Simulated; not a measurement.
## Correcting a cheap level on S-containing molecules

The atomisation enthalpy at 298 K in kJ/mol of 8 S-containing molecules: x at PBE0-D4/def2-TZVPP, y from tabulated heats of molecules and atoms (CRC Handbook of Chemistry and Physics). Shapes, held fixed at every level: PBE0-D4/def2-TZVP. Flexible molecules stand in one conformer, not always the lowest. Computed values hold a harmonic thermal term (PBE0-D4/def2-TZVP) and the atoms' spin-orbit lowering. Programs: an electronic-structure code.

```
                   molecule  x (kJ/mol)  y (kJ/mol)
     C2H5NS (thioacetamide)        3291        3262
C2H6OS (dimethyl sulfoxide)        3425           ?
 C2H6O2S (dimethyl sulfone)        3890        3890
C4H8S (tetrahydrothiophene)        4969        4923
     C4H10S (1-butanethiol)        5444        5412
C4H10S2 (diethyl disulfide)        5724        5681
C4H10OS (diethyl sulfoxide)        5798        5779
            C5H10S (thiane)        6163        6105
```

Problem. Fit y = c + s·x to the known rows and predict y for C2H6OS.

Solution. 
1. Means of the 7 rows: x = 5039.86, y = 5007.4.
2. Σ(Δx)² = 6853307, Σ(Δx·Δy) = 6785385, so the slope is 6785385/6853307 = 0.99009.
3. Intercept: 5007.4 − (0.99009) × 5039.86 = 17.5. The largest residual of the fit is 21.
4. C2H6OS: 17.5 + 0.99009 × 3425 = 3409 kJ/mol.

The tabulated heats give 3419 kJ/mol, so the prediction is off by -10 kJ/mol, within the largest residual. Uncorrected, PBE0-D4/def2-TZVPP misses it by +6 kJ/mol, and the other rows by 32 on average. The line makes this one worse. Left out in turn, the other rows are missed by 20 kJ/mol on average.

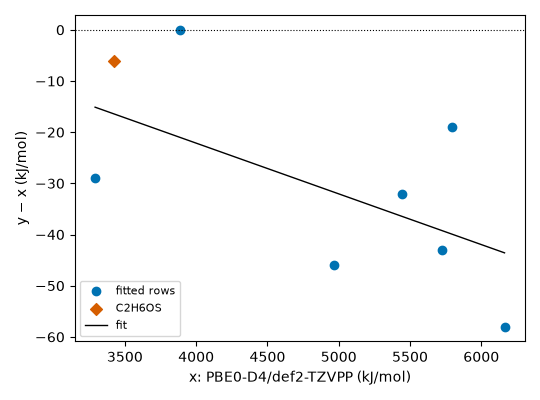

The correction y − x against x, with the fitted line and the withheld molecule.

Wall-clock times with 9 to 16 atoms in the input: PBE0-D4/def2-TZVPP single point (8 runs), 1.8 to 8.6 s each on 2 to 4 threads, plus one NVIDIA H100 GPU for 3 of the runs; PBE0-D4/def2-TZVP vibrational analysis (8 runs), 77 s to 4.7 min each on 2 to 4 threads, plus one NVIDIA H100 GPU for 3 of the runs. They ran on 2 to 4 threads of various AMD EPYC and Arm Neoverse processors, plus one NVIDIA H100 GPU for 6 of the runs. Each time covers all that its run computed. The hosts and some GPUs were shared, so the times are rough. The program was a development build.
